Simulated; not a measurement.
# CrCl3 bilayer (AA) in a perpendicular field

Aim: how the CrCl3 bilayer (AA) screens a field along its normal, and what the field does to its bands. A positive field points along +c.

Main program and level: unnamed code; plane-wave DFT, PBEsol+U-D3(BJ), built-in PAW.

## (1) Starting point

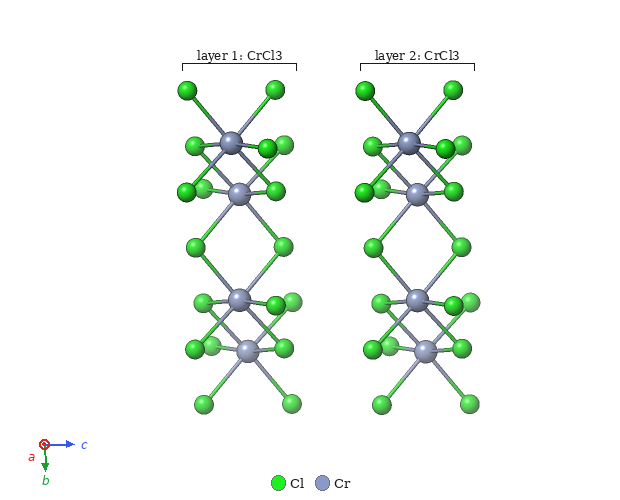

The starting structure, seen from the side, with the c axis across the page (chlorine green, chromium light blue). 1×2×1 cells are drawn. Some periodic images of atoms are drawn too.

The cell holds 16 atoms: 12 Cl and 4 Cr. Its edges and angles: a = 5.982 Å, b = 5.982 Å, c = 48.155 Å, α = 90.0°, β = 90.0°, γ = 120.0°. Regions: layer 1: CrCl3, 8 atoms (6 Cl and 2 Cr); layer 2: CrCl3, 8 atoms (6 Cl and 2 Cr). Vacuum lies along c.

## (2) Relaxation

The starting cell is a guess, so the in-plane lattice and the atoms are relaxed first, with the slab cut off from its images along the normal.

File input.yaml:

```yaml
crystal:
  lattice:
    - [5.98175, 0.0, 0.0]
    - [-2.990875, 5.1803474591, 0.0]
    - [0.0, 0.0, 48.1553560008]
  atoms:
    - { symbol: Cl, position: [0.64, 0.0, 0.4111692166] }
    - { symbol: Cl, position: [0.0, 0.64, 0.4111692166] }
    - { symbol: Cl, position: [0.36, 0.36, 0.4111692166] }
    - { symbol: Cr, position: [0.3333333333, 0.6666666667, 0.4394908637], spin: 3.0 }
    - { symbol: Cr, position: [0.6666666667, 0.3333333333, 0.4394908637], spin: 3.0 }
    - { symbol: Cl, position: [0.36, 0.0, 0.4678125108] }
    - { symbol: Cl, position: [0.0, 0.36, 0.4678125108] }
    - { symbol: Cl, position: [0.64, 0.64, 0.4678125108] }
    - { symbol: Cl, position: [0.64, 0.0, 0.5321874892] }
    - { symbol: Cl, position: [0.0, 0.64, 0.5321874892] }
    - { symbol: Cl, position: [0.36, 0.36, 0.5321874892] }
    - { symbol: Cr, position: [0.3333333333, 0.6666666667, 0.5605091363], spin: -3.0 }
    - { symbol: Cr, position: [0.6666666667, 0.3333333333, 0.5605091363], spin: -3.0 }
    - { symbol: Cl, position: [0.36, 0.0, 0.5888307834] }
    - { symbol: Cl, position: [0.0, 0.36, 0.5888307834] }
    - { symbol: Cl, position: [0.64, 0.64, 0.5888307834] }
  periodic: [true, true, false]
magnetization:
  spin_polarized: true
kpoints:
  mp_grid: { grid: [6, 6, 1] }
hamiltonian:
  xc: pbesol
  dispersion: d3bj
  hubbard: { sites: [{ species: Cr, l: d, u_eff: 3.0 }] }
scf:
  occupations: { method: fermi_dirac, width: 0.05 }
  convergence: { dr2_threshold: 1.0e-09 }
relax:
  f_tol: 0.004
  max_steps: 90
  cell: {}
output:
  write_potential: true
  write_density: true
  volumetric_format: npy
```

Launch:

```
> dft run input.yaml --threads 4 --pin off --max-ram 12288MiB --backend cpu --events-out ev --progress --plain --runs-dir out
```

Numbers of over 12 decimals in the logs are rounded to 6 here.

The log of the run:

```text
Warning: relax.cell: scf.convergence.dr2_threshold = 1e-9 eV is looser than the 4.64709339353e-10 eV advised for a relaxation that steers and ends on the stress (1e-10 eV for each atom of the cell: 16, times the square of relax.cell.stress_2d_tol = 0.05 N/m over 18.6 Å (the atoms' height at the walk's start and 5 Å past either face), 2.695e-2 GPa, over a crystal's default 0.05). What an SCF threshold leaves in a stress goes as its square root, and in the free energy as the threshold itself, and one threshold admits the most on a small cell: [figures from the program's tests cut] Set scf.convergence.dr2_threshold to 4.64709339353e-10 eV or tighter. [rest of the remark cut]
Cl: projections on atomic orbitals take those of the free atom [Ne] 3s2 3p5, of charge +0.00 (hamiltonian.pseudopotentials.projection_atoms); the dataset's partial waves leave at most 2.1e-7 of an orbital's norm unspanned inside its sphere
Cr: projections on atomic orbitals take those of the free atom [Ne] 3s2 3p6 3d5 4s1, of charge +0.00 (hamiltonian.pseudopotentials.projection_atoms); the dataset's partial waves leave at most 7.0e-7 of an orbital's norm unspanned inside its sphere
Engine: dft, x86_64-unknown-linux-gnu
Pseudopotentials: kind: paw
Pseudopotential: Cl, paw, valence charge 7, recommended cutoff 420 eV (normal), Cl.paw
Pseudopotential: Cr, paw, valence charge 14, recommended cutoff 420 eV (normal), Cr.paw
Functional definition: PBEsol
  exchange = pbesol_x
  correlation = pbesol_c
Crystal: 16 atoms, lattice volume = 1492.216 Å³
Basis set: ecut = 420 eV, 29009 PW (Γ), exchange–correlation on 80×80×648 points (8 copies of the dense FFT grid, shifted against one another)
Bands: 92, of which v1, the nominal top of the filled ones, is band 70 counted from 1 (69 counted from 0)
Symmetry: 6 space group operations
Space group: P31m (ITA 157), of the structure as read, at distance tolerance 1.1e-4 Å
Magnetic group: BNS 162.75 (UNI 1305), of the structure as read, at distance tolerance 1.1e-4 Å
k-points: 7 of 36 (time reversal used)
Non-local potential: Cl, projectors of the file, l = 0: 2, l = 1: 2, l = 2: 2
Non-local potential: Cr, projectors of the file, l = 0: 3, l = 1: 2, l = 2: 3, l = 3: 1
PAW form: soft (Blöchl's): semilocal exchange-correlation on the pseudo side does not see the compensation charge
PAW frozen core: Cl, regenerated for the run's functional, and the local potential with it (the file was generated under x = pbe(κ = 0.804, μ = 0.219515), c = pbe(β = 0.066725))
PAW frozen core: Cr, regenerated for the run's functional, and the local potential with it (the file was generated under x = pbe(κ = 0.804, μ = 0.219515), c = pbe(β = 0.066725))
PAW one-centre angular grid: Cl, 110 points (default); XC on 64 Gauss nodes
PAW one-centre angular grid: Cr, 590 points (default); XC on 64 Gauss nodes
Initial density: superposition of atomic densities (neutral atoms: chi_scale 0, normalization atom)
Starting moments: Σ|m| = 12 μB on 4 of 16 sites
Starting magnetic order: antiferromagnet; an inversion exchanges its spin sublattices: spin-degenerate at every k-point
Initial wavefunctions: pseudopotential atomic-orbital guess
Functional: x = pbesol(κ = 0.804, μ = 0.123457), c = pbesol(β = 0.046)
SCF iter   1: F=—  HF=-26145.705960 eV  |F-HF|=—  |Δ(HF+E_count)|=         —  Δρ=2.56e-2 (↑2.56e-2 ↓2.56e-2)  dr2=4.60e1  dr2_m=7.31e-1  M=-0.000 μB ∫|m|=13.095 μB  β_m=1.00  ethr=3.10e-3  ⟨swp⟩=9.2  Hψ=6595  notcnv=0  defer=87
preconditioner: auto → Resta (q_TF=auto, 1.839 Å⁻¹)  ε∞=1.8  [insulator: Δε(μ)=1.161 eV  Ē_g=11.162 eV  σ=0.050 eV  W_gap=1.00  n_scr=154 (ndim 8)  ℏωp=10.0 eV  f_vac=0.746  D(μ)=0.00/eV (n_scr^D=0)  ε∞_Penn≈1.8  vacuum switching on, ρ_ref=9.0e-3 e/Å³]
spin=Collinear: Resta preconditioning applied to the charge; magnetization (m = ρ↑ − ρ↓) channel mixes plain (no charge-response kernel on spin).
SCF iter   2: F=—  HF=-26138.817592 eV  |F-HF|=—  |Δ(HF+E_count)|=    6.89e0  Δρ=1.26e-2 (↑1.25e-2 ↓1.26e-2)  dr2=2.51e0  dr2_m=1.47e0  M=0.000 μB ∫|m|=14.854 μB  β_m=1.00  ethr=3.10e-3  ⟨swp⟩=4.6  Hψ=3071  notcnv=0  defer=160
SCF iter   3: F=—  HF=-26138.925213 eV  |F-HF|=—  |Δ(HF+E_count)|=   1.08e-1  Δρ=4.40e-3 (↑4.40e-3 ↓4.39e-3)  dr2=7.12e-1  dr2_m=9.13e-3  M=0.000 μB ∫|m|=14.571 μB  β_m=0.30  ethr=1.80e-3  ⟨swp⟩=3.6  Hψ=2398  notcnv=0  defer=160
SCF iter   4: F=—  HF=-26139.221452 eV  |F-HF|=—  |Δ(HF+E_count)|=   2.96e-1  Δρ=1.59e-3 (↑1.58e-3 ↓1.59e-3)  dr2=8.68e-2  dr2_m=3.54e-3  M=-0.000 μB ∫|m|=14.672 μB  β_m=1.00  ethr=5.09e-4  ⟨swp⟩=3.9  Hψ=2468  notcnv=0  defer=160
SCF iter   5: F=—  HF=-26139.458322 eV  |F-HF|=—  |Δ(HF+E_count)|=   2.37e-1  Δρ=1.29e-3 (↑1.26e-3 ↓1.29e-3)  dr2=8.28e-2  dr2_m=5.25e-3  M=0.000 μB ∫|m|=14.481 μB  β_m=0.30  ethr=6.20e-5  ⟨swp⟩=4.9  Hψ=2817  notcnv=0  defer=160
SCF iter   6: F=—  HF=-26139.582888 eV  |F-HF|=—  |Δ(HF+E_count)|=   1.25e-1  Δρ=3.67e-4 (↑3.66e-4 ↓3.67e-4)  dr2=8.03e-3  dr2_m=5.63e-4  M=-0.000 μB ∫|m|=14.489 μB  β_m=1.00  ethr=5.91e-5  ⟨swp⟩=3.4  Hψ=1957  notcnv=0  defer=160
SCF iter   7: F=—  HF=-26139.653175 eV  |F-HF|=—  |Δ(HF+E_count)|=   7.03e-2  Δρ=4.11e-4 (↑3.90e-4 ↓4.11e-4)  dr2=6.72e-3  dr2_m=1.05e-3  M=0.000 μB ∫|m|=14.379 μB  β_m=0.30  ethr=5.74e-6  ⟨swp⟩=3.4  Hψ=2720  notcnv=0  defer=160
SCF iter   8: F=—  HF=-26139.690770 eV  |F-HF|=—  |Δ(HF+E_count)|=   3.76e-2  Δρ=2.76e-4 (↑2.76e-4 ↓2.70e-4)  dr2=1.35e-3  dr2_m=8.17e-4  M=-0.000 μB ∫|m|=14.340 μB  β_m=0.30  ethr=4.80e-6  ⟨swp⟩=2.8  Hψ=1928  notcnv=0  defer=160
Mixer restart at iter 8: flushing history
spin-set hold released at iteration 8 (site moments contracting): the magnetisation degrees of freedom join the quasi-Newton model from the next iteration; the mixer history was flushed
SCF iter   9: F=—  HF=-26139.711038 eV  |F-HF|=—  |Δ(HF+E_count)|=   2.03e-2  Δρ=2.47e-4 (↑2.42e-4 ↓2.47e-4)  dr2=2.60e-4  dr2_m=7.66e-4  M=0.000 μB ∫|m|=14.303 μB  β_m=0.65  ethr=9.64e-7  ⟨swp⟩=3.5  Hψ=2555  notcnv=0  defer=160
SCF iter  10: F=—  HF=-26139.737613 eV  |F-HF|=—  |Δ(HF+E_count)|=   2.66e-2  Δρ=5.15e-4 (↑5.15e-4 ↓4.31e-4)  dr2=1.04e-2  dr2_m=1.33e-3  M=-0.000 μB ∫|m|=14.146 μB  β_m=0.53  ethr=1.86e-7  ⟨swp⟩=4.9  Hψ=3130  notcnv=0  defer=160
Mixer restart at iter 10: flushing history
SCF iter  11: F=—  HF=-26137.520519 eV  |F-HF|=—  |Δ(HF+E_count)|=         —  Δρ=6.72e-4 (↑6.72e-4 ↓6.68e-4)  dr2=1.32e-3  dr2_m=5.84e-3  M=0.000 μB ∫|m|=13.970 μB  β_m=1.00  ethr=1.86e-7  ⟨swp⟩=4.9  Hψ=3610  notcnv=0  defer=160
Mixer restart at iter 11: flushing history
[...]
SCF iter  13: F=—  HF=-26139.850577 eV  |F-HF|=—  |Δ(HF+E_count)|=   1.18e-6  Δρ=4.73e-6 (↑4.71e-6 ↓4.73e-6)  dr2=1.49e-6  dr2_m=1.52e-7  M=-0.000 μB ∫|m|=13.914 μB  β_m=0.78  ethr=2.68e-9  ⟨swp⟩=3.0  Hψ=2636  notcnv=0  defer=168
SCF iter  14: F=—  HF=-26139.850577 eV  |F-HF|=—  |Δ(HF+E_count)|=   4.69e-7  Δρ=3.81e-6 (↑3.81e-6 ↓3.15e-6)  dr2=2.61e-6  dr2_m=2.63e-8  M=0.000 μB ∫|m|=13.913 μB  β_m=0.58  ethr=1.06e-9  ⟨swp⟩=2.4  Hψ=1980  notcnv=0  defer=168
SCF iter  15: F=—  HF=-26139.850577 eV  |F-HF|=—  |Δ(HF+E_count)|=   3.85e-7  Δρ=1.10e-6 (↑1.10e-6 ↓8.97e-7)  dr2=3.12e-8  dr2_m=8.88e-9  M=-0.000 μB ∫|m|=13.913 μB  β_m=0.63  ethr=1.06e-9  ⟨swp⟩=2.6  Hψ=1826  notcnv=0  defer=168
SCF iter  16: F=—  HF=-26139.850577 eV  |F-HF|=—  |Δ(HF+E_count)|=   1.32e-8  Δρ=9.00e-7 (↑7.88e-7 ↓9.00e-7)  dr2=4.58e-8  dr2_m=2.17e-9  M=0.000 μB ∫|m|=13.913 μB  β_m=0.63  ethr=2.23e-11  ⟨swp⟩=3.0  Hψ=2516  notcnv=0  defer=168
SCF iter  17: F=—  HF=-26139.850577 eV  |F-HF|=—  |Δ(HF+E_count)|=   5.14e-9  Δρ=2.50e-7 (↑2.50e-7 ↓1.65e-7)  dr2=2.43e-9  dr2_m=2.79e-10  M=0.000 μB ∫|m|=13.913 μB  β_m=0.59  ethr=2.23e-11  ⟨swp⟩=3.1  Hψ=2220  notcnv=0  defer=168
SCF iter  18: F=-26139.850577 eV  HF=-26139.850577 eV  |F-HF|=2.40e-10  |Δ(HF+E_count)|=  3.57e-10  Δρ=5.04e-8 (↑4.82e-8 ↓5.04e-8)  dr2=2.41e-11  dr2_m=2.47e-11  M=0.000 μB ∫|m|=13.913 μB  ethr=1.00e-12  ⟨swp⟩=2.9  Hψ=2688  notcnv=0
WARN: dispersion: an atom stands within reach of a switch of its C6 between two reference coordination numbers of its element: through that C6 alone, e_disp changes by 0.025 eV or more while the distances to its neighbours run over a stretch of 0.05 Å that contains this geometry (sites counted from 0 in the run's list of atoms or, in a supercell that it derives, in that cell's: here a list of 16) — site 3 (Cr): coordination number 6.082 (about 5.92 to 6.24 with every neighbour 0.05 Å farther or nearer), switch near 6.223 between the references 1.827 (weight 1.00) and 10.619 (weight 0.00), e_disp changing by some 0.09 eV; [rest of the remark cut]
SCF 1 converged in 18 iterations: F = -26139.850577 eV  dr2 = 2.41e-11
a single-point calculation of the run's input, under the relaxation's own `scf.mixing.negative_modes` where the relaxation goes by `scf.lower_state_search: light` itself or types `scf.max_iter`, was made at the relaxed geometry, from the atoms, in 18 SCF iterations in all. It converged -0.0 meV from the relaxation's final energy, with moments (-0.05, -0.05, -0.05, 2.77, 2.77, -0.05, -0.05, -0.05, 0.05, 0.05, 0.05, -2.77, -2.77, 0.05, 0.05, 0.05 Bohr magnetons, atom by atom), which does not count as lower, and the relaxation's result stands. No further magnetic order was relaxed to its end, and one can end lower (see `relax.adjacent_minimum`).
SCF converged after 6 iterations
an eigenvalue changed by more than its tolerance at an iteration that met the thresholds in force, so the SCF went on 1 time: the last check found none over its tolerance
Magnetization: 0.0000 μB (70.0000 up, 70.0000 down)
Absolute magnetization: 13.9044 μB (∫|ρ↑−ρ↓|, with the PAW one-centre terms)
Spin contamination: 6.2991 ħ² per cell (⟨S²⟩ above its minimum at these occupations)
Per-site moments (μB) at R_I (Å): [(-0.052534, 0.962841), (-0.052534, 0.962841), (-0.052534, 0.962841), (2.766593, 0.962816), (2.766593, 0.962816), (-0.049513, 0.962816), (-0.049513, 0.962816), (-0.049513, 0.962816), (0.049514, 0.962816), (0.049514, 0.962816), (0.049514, 0.962816), (-2.766594, 0.962816), (-2.766594, 0.962816), (0.052534, 0.962841), (0.052534, 0.962841), (0.052534, 0.962841)]
Free energy (F): -26139.850577 eV
Harris-Foulkes:  -26139.850577 eV  (|F-HF|=8.15e-10)
Internal energy: -26139.850577 eV  (E = F + TS)
E sigma→0 (E₀):  -26139.850577 eV
Fermi energy:    -6.176923 eV
--- Per-component energies (eV) ---
  E_band       = -3119.527570
  E_kinetic    = 3288.102014
  E_local      = -514576.833992  (includes V_loc(G=0)·N_el)
  E_nonlocal   = 677.265506
  E_hartree    = 255291.857194
  E_xc         = -1817.637375
  E_vxc        = -2155.303078  (∫ρ·V_xc dr)
  E_hubbard    = 6.701152  (on-site DFT+U / exact-exchange correction)
  E_vhub       = -13.910440  (the Hubbard potential's part of the band-sum identity)
  E_paw        = -12373.390265  (= ΣΔE_a)
  E_vpaw       = -922.565187  (= ΣTr[D̂ρ^β])
  E_aug_tail   = 0.002658  (compensation charges beyond the density's cutoff)
  E_ewald      = 243365.279182
  E_disp       = -2.777833  (pairwise vdW)
  E_core_change = 1.581183  (= ΣΔE_core)
  E_smearing   = -0.000000  (= −TS)
  E_closure    = -0.000000  (closes the sum)
  Σ components = -26139.850577   (vs F -26139.850577, Δ=0.00e0)
--- Forces (eV/Å), atoms counted from 1 ---
  atom   1  Cl    -0.00054698    -0.00000000     0.00030398
  atom   2  Cl     0.00027349    -0.00047370     0.00030398
  atom   3  Cl     0.00027349     0.00047370     0.00030398
  atom   4  Cr    -0.00000000    -0.00000000     0.00061957
  atom   5  Cr    -0.00000000     0.00000000     0.00061957
  atom   6  Cl    -0.00015376     0.00000000     0.00072926
  atom   7  Cl     0.00007688    -0.00013316     0.00072926
  atom   8  Cl     0.00007688     0.00013316     0.00072926
  atom   9  Cl     0.00015221    -0.00000000    -0.00072719
  atom  10  Cl    -0.00007610     0.00013181    -0.00072719
  atom  11  Cl    -0.00007610    -0.00013181    -0.00072719
  atom  12  Cr    -0.00000000    -0.00000000    -0.00062136
  atom  13  Cr    -0.00000000     0.00000000    -0.00062136
  atom  14  Cl     0.00054778     0.00000000    -0.00030501
  atom  15  Cl    -0.00027389     0.00047439    -0.00030501
  atom  16  Cl    -0.00027389    -0.00047439    -0.00030501
  max |Σ_I F_I| component: 4.56e-7 eV/Å
--- 2D stress c σ (N/m, compression-positive) ---
       -0.003225       0.000000       0.000000
       -0.000000      -0.003225       0.000000
        0.000000       0.000000      -0.000000
  P = ½ c Tr σ = -0.0032 N/m
--- Band table (eV; the first three rows and the last of 14) ---
  k-point 0 ↑: bands = [... 66 lower, -7.7632, -7.7632, -7.5146, -7.5146, -4.9256, -4.9256, -4.6896, -4.6896, ... 18 higher]
  k-point 1 ↑: bands = [... 66 lower, -7.7840, -7.7641, -7.5077, -7.4477, -4.9311, -4.9135, -4.7941, -4.7060, ... 18 higher]
  k-point 2 ↑: bands = [... 66 lower, -7.7938, -7.7625, -7.5487, -7.3706, -4.9296, -4.9070, -4.8487, -4.7737, ... 18 higher]
  k-point 6 ↓: bands = [... 66 lower, -7.6696, -7.6696, -7.4907, -7.4907, -4.9262, -4.8619, -4.8619, -4.6870, ... 18 higher]
  the weakly bound empty levels are not read free of the cell's end (hubbard_term)
--- Relaxed structure (6 steps of the walk, 6 accepted, 1 SCFs on fresh bases) ---
  F+E_penalty+E_count = -26139.85057675 eV   max|allowed force component| = 7.293e-4 eV/Å   (the final SCF, on the basis selected at the relaxed cell)
  cell:  # Å, volume = 1450.4127 Å³
    - [5.897367, 3.122782778725836e-18, 0]
    - [-2.948684, 5.107270, 0]
    - [0, 0, 48.1553560008]
  atoms:
    - { symbol: Cl, position: [0.647210, 0, 0.413395] }
    - { symbol: Cl, position: [0, 0.647210, 0.413395] }
    - { symbol: Cl, position: [0.352790, 0.352790, 0.413395] }
    - { symbol: Cr, position: [0.333333, 0.666667, 0.441228] }
    - { symbol: Cr, position: [0.666667, 0.333333, 0.441228] }
    - { symbol: Cl, position: [0.348360, 0, 0.468699] }
    - { symbol: Cl, position: [0, 0.348360, 0.468699] }
    - { symbol: Cl, position: [0.651640, 0.651640, 0.468699] }
    - { symbol: Cl, position: [0.651640, 0, 0.531301] }
    - { symbol: Cl, position: [5.551115123125783e-17, 0.651640, 0.531301] }
    - { symbol: Cl, position: [0.348360, 0.348360, 0.531301] }
    - { symbol: Cr, position: [0.333333, 0.666667, 0.558772] }
    - { symbol: Cr, position: [0.666667, 0.333333, 0.558772] }
    - { symbol: Cl, position: [0.352790, 0, 0.586605] }
    - { symbol: Cl, position: [2.7755575615628914e-17, 0.352790, 0.586605] }
    - { symbol: Cl, position: [0.647210, 0.647210, 0.586605] }
```

Run time: 6.3 min. Hardware: 4 threads of Intel Xeon Platinum 8488C (Sapphire Rapids), shared host; peak memory 4.2 GiB.

The steps of the relaxation:

| step | energy less that of the first step (eV) | largest force component (eV/Å) | volume (Å³) |
| --- | --- | --- | --- |
| 1 | 0.0000 | 0.2431 | 1492.22 |
| 2 | -0.1023 | 0.0766 | 1464.50 |
| 3 | -0.1070 | 0.0513 | 1451.86 |
| 4 | -0.1122 | 0.0461 | 1448.19 |
| 5 | -0.1141 | 0.0187 | 1449.49 |
| 6 | -0.1146 | 0.0007 | 1450.41 |
| 7* | -0.1136 | 0.0007 | 1450.41 |
| 7* | -0.1136 | 0.0007 | 1450.41 |

Relaxation steps marked * repeat the geometry before them on a plane-wave basis chosen anew for their cell, so energy and pressure can jump there.

The run keeps the 6 symmetry operations that it works with, so distortions that break them were not tested.

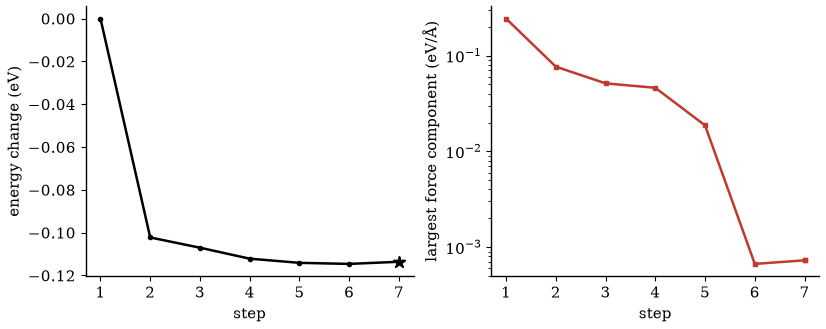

Energy and largest force along the relaxation. Stars mark steps on a basis chosen anew.

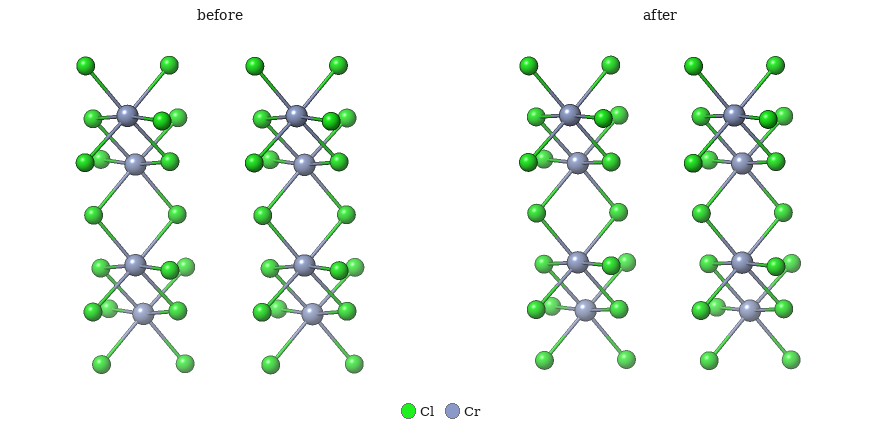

Before and after, at one scale.

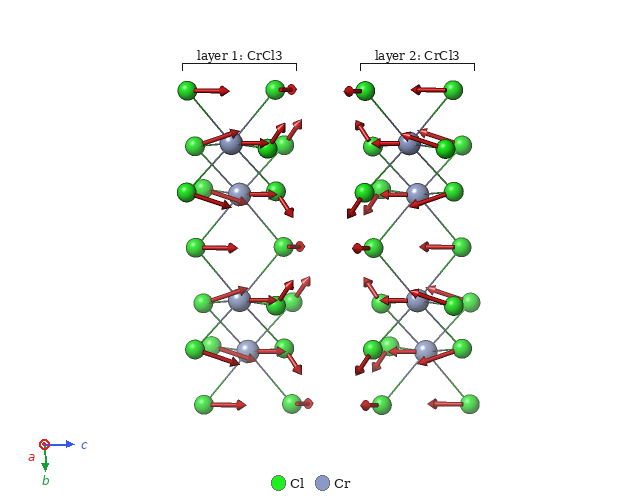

Displacements in the relaxation, exaggerated, measured against the changing cell; the longest in the cell stands for 0.12 Å. 1×2×1 cells are drawn. Some periodic images of atoms are drawn too.

```
cell as run  before  after  change
      a (Å)   5.982  5.897  -1.4 %
      b (Å)   5.982  5.897  -1.4 %
```

The atoms that moved most (Å, along periodic axes as changes of fractional coordinates times the final cell, across vacuum about the mean position):

| atom | dx | dy | dz | length |
| --- | --- | --- | --- | --- |
| Cl16 | 0.021 | 0.037 | -0.107 | 0.115 |
| Cl15 | 0.021 | -0.037 | -0.107 | 0.115 |
| Cl14 | -0.043 | 0.000 | -0.107 | 0.115 |
| Cl1 | 0.043 | 0.000 | 0.107 | 0.115 |
| Cl2 | -0.021 | 0.037 | 0.107 | 0.115 |
| Cl3 | -0.021 | -0.037 | 0.107 | 0.115 |
| Cr5 | 0.000 | 0.000 | 0.084 | 0.084 |
| Cr4 | 0.000 | 0.000 | 0.084 | 0.084 |

Numbers from this step:

```
gap on the k-mesh : 2.382 eV
```

Site moment by atom:

```csv
atom,site moment (μB)
Cl1,-0.05
Cl2,-0.05
Cl3,-0.05
Cr4,2.77
Cr5,2.77
Cl6,-0.05
Cl7,-0.05
Cl8,-0.05
Cl9,0.05
Cl10,0.05
Cl11,0.05
Cr12,-2.77
Cr13,-2.77
Cl14,0.05
Cl15,0.05
Cl16,0.05
```

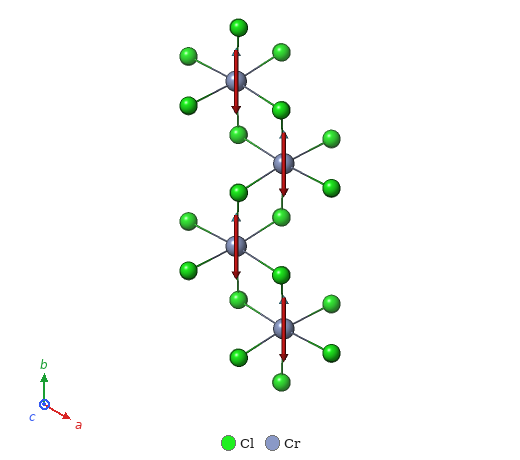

Site moment as arrows, the longest 2.77 μB. Up and down stand for the sign. Arrows give size and sign along the axis of quantisation, drawn up and down the page. The two directions have two colours. 1×2×1 cells are drawn. Some periodic images of atoms are drawn too.

The lattice constant a goes from 5.982 to 5.897 Å.

(Continued in part 2 of 3.)

[Logs are printed without paths, hosts, clocks, repeated set-up lines and the standing remarks that a program may print on its own settings, such as how far it seeks lower states.]

[Hosts, paths, dates, database ids (printed as entryN), source tags and the programs' standing remarks are cut or masked in the printed files.]

[Maps of the electrostatic potential energy from the program leave out the sawtooth potential of an applied field or a dipole correction, so their vacuum need not be flat; planar profiles and work functions include it.]
